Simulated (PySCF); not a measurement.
## C5H3F3S2: NMR shielding calculation

System: C5H3F3S2, SMILES FC(F)(F)c1ccc(S)s1.
Method: GIAO X3LYP/6-31++G** NMR shielding, non-relativistic, gas phase (PySCF 2.14.0).

The geometry comes from this level: GFN2-xTB. It belongs to a series of runs on one base structure; here: X3LYP/6-31++G**; aux def2-universal-jkfit. Figures and captions count atoms from 1; the log counts them from 0 in places.

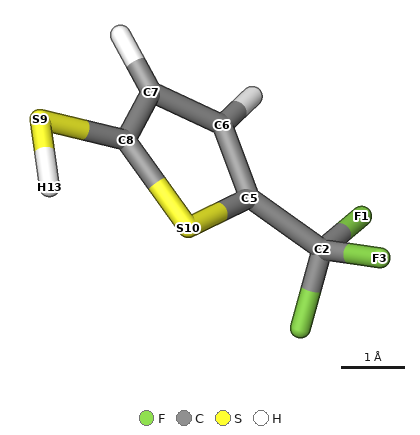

*The structure as given in the input (stick view, seen at a tilt; atoms are numbered from 1 in the order of the input).*

### Input file
```
{"job": {"kind": "nmr", "xc": "X3LYP", "basis": "6-31++G**", "pop": true, "scf": {"aux": "def2-universal-jkfit"}}, "charge": 0, "multiplicity": 1}
F     -2.975598    -0.414614     0.361724
C     -2.128137     0.618229     0.259796
F     -2.341961     1.397210     1.337432
F     -2.534285     1.343317    -0.799958
C     -0.720985     0.161481     0.145070
C     -0.265375    -1.124359     0.136327
C      1.132668    -1.205161     0.013361
C      1.721816     0.024915    -0.069892
S      3.435835     0.331442    -0.230922
S      0.563719     1.312659     0.001594
H     -0.913184    -1.978261     0.215682
H      1.683936    -2.126128    -0.013423
H      3.337163     1.659757    -0.253111
```

The first line tells a small driver script what to run in PySCF; the rest is the geometry in Å.

Launched with:
```bash
OMP_NUM_THREADS=1 python <driver script> task.json out
```

### Output
```
final grid: 130464 points
cycle   1  E = -1287.8283533007  dE =  1.986e+00  |g| = 8.933e-01  |ddm| = 1.526e+01
cycle   2  E = -1287.6092165671  dE =  2.191e-01  |g| = 1.438e+00  |ddm| = 2.302e+01
cycle   3  E = -1287.9762389903  dE = -3.670e-01  |g| = 1.255e-01  |ddm| = 1.385e+01
cycle   4  E = -1287.9791302163  dE = -2.891e-03  |g| = 7.663e-02  |ddm| = 9.808e-01
cycle   5  E = -1287.9806185194  dE = -1.488e-03  |g| = 1.832e-02  |ddm| = 6.402e-01
cycle   6  E = -1287.9806944308  dE = -7.591e-05  |g| = 7.629e-03  |ddm| = 1.403e-01
cycle   7  E = -1287.9807091143  dE = -1.468e-05  |g| = 1.779e-03  |ddm| = 3.479e-02
cycle   8  E = -1287.9807098414  dE = -7.271e-07  |g| = 3.877e-04  |ddm| = 1.181e-02
cycle   9  E = -1287.9807098747  dE = -3.336e-08  |g| = 1.734e-04  |ddm| = 4.606e-03
cycle  10  E = -1287.9807098831  dE = -8.403e-09  |g| = 2.874e-05  |ddm| = 9.765e-04
cycle  11  E = -1287.9807098833  dE = -1.610e-10  |g| = 1.285e-05  |ddm| = 2.834e-04
converged SCF energy = -1287.9807098833

GIAO shielding tensors (ppm)
atom      isotropic    diamagn.    paramagn.     s11        s22        s33       span
  0 F      269.983     461.093    -191.110    191.461    262.340    356.147    164.686
  1 C       67.321     245.245    -177.924     62.223     67.880     71.861      9.638
  2 F      242.902     455.333    -212.431    162.832    227.001    338.873    176.041
  3 F      242.912     455.987    -213.075    162.800    227.038    338.899    176.098
  4 C       64.843     282.348    -217.505      7.929     63.429    123.171    115.242
  5 C       70.488     253.993    -183.505      3.052     51.529    156.884    153.832
  6 C       79.126     260.473    -181.347      8.579     73.790    155.009    146.430
  7 C       49.612     283.940    -234.328    -21.041     39.514    130.361    151.402
  8 S      558.646    1054.421    -495.775    328.858    526.783    820.295    491.438
  9 S      312.026    1074.469    -762.442    163.093    361.060    411.926    248.833
 10 H       24.472      32.173      -7.701     21.175     24.370     27.872      6.697
 11 H       25.154      30.332      -5.178     21.630     25.061     28.772      7.142
 12 H       27.846      26.852       0.995     20.077     28.591     34.871     14.794
```

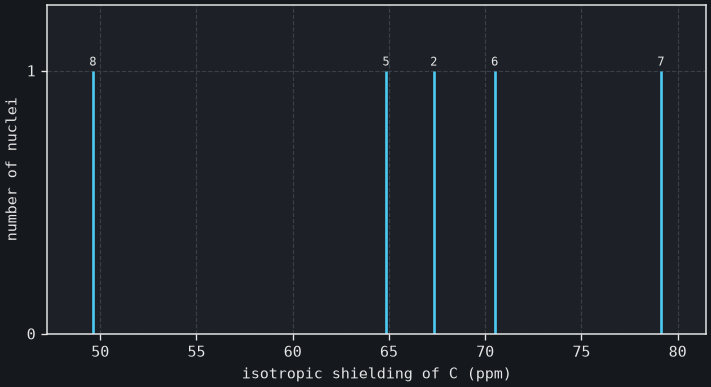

*Isotropic shieldings of the carbon nuclei in this fixed geometry, labelled by atom number; shielding grows to the right, so chemical shift grows to the left.*

The least shielded is C8 (49.6 ppm), the most shielded C7 (79.1 ppm).

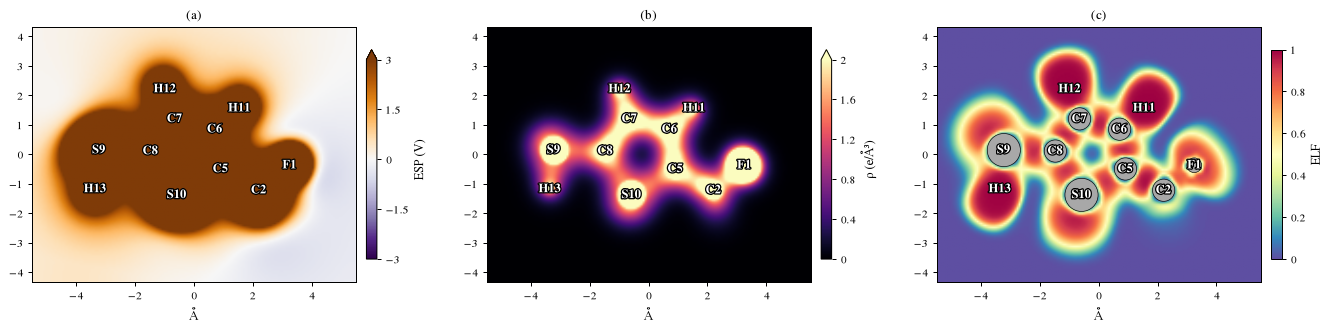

*(a) electrostatic potential; (b) electron density; (c) electron localisation function on the plane of atoms C5, S10 and C8. Grey discs, where drawn, cover atomic cores.*

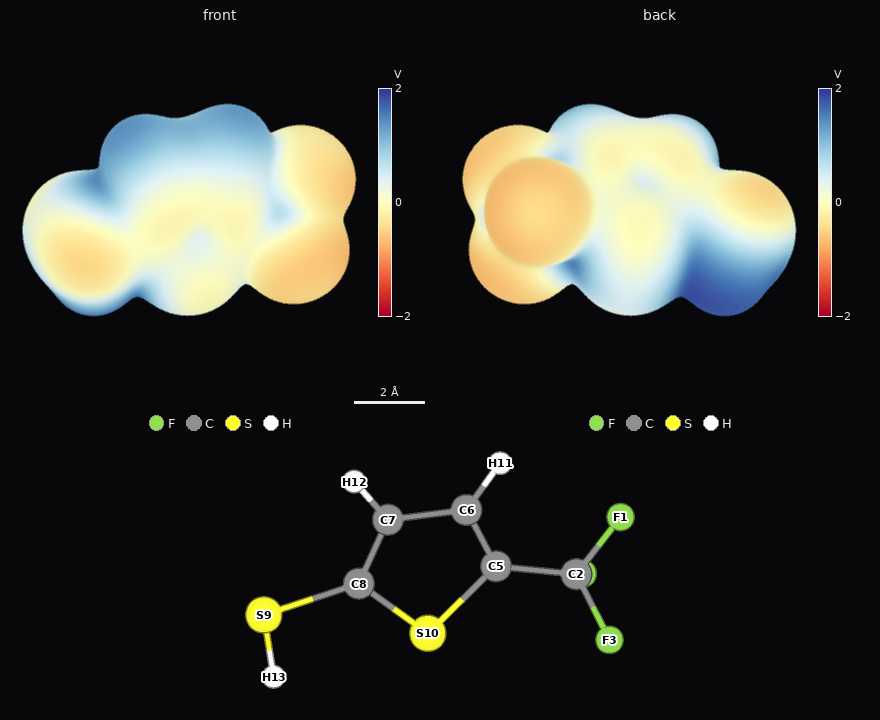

*The molecular electrostatic potential painted on the density surface at 0.002 e/bohr³, seen at a tilt and from behind; red is negative and blue positive. The bare structure is drawn below in the same view.*

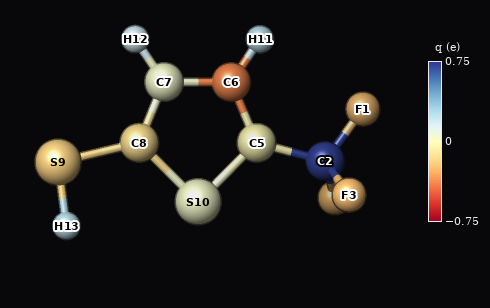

*ESP-fitted charges, as the colour of each atom (ball-and-stick view, seen on its broad side; atoms are numbered from 1 in the order of the input).*

By element: F −0.23, C −0.38 to +0.71, S −0.18 to +0.04 and H +0.17 to +0.24 e.

### Key numbers

| quantity | value |
| --- | --- |
| outcome | converged |
| total energy | −1287.980710 hartree |
| HOMO | −6.52 eV |
| LUMO | −1.45 eV |
| dipole moment | 2.58 D |
| isotropic shielding, F | 242.9 to 270.0 ppm |
| isotropic shielding, C | 49.6 to 79.1 ppm |
| isotropic shielding, S | 312.0 to 558.6 ppm |
| isotropic shielding, H | 24.5 to 27.8 ppm |
| hardware | 1 CPU thread, shared host |
| wall time | 37 s |
| peak memory | 0.82 GiB |

### Notes

Settings chosen away from the usual ones: X3LYP/6-31++G**; aux def2-universal-jkfit.

Hardware: one thread of Arm Neoverse V2. The machine was shared with other jobs.
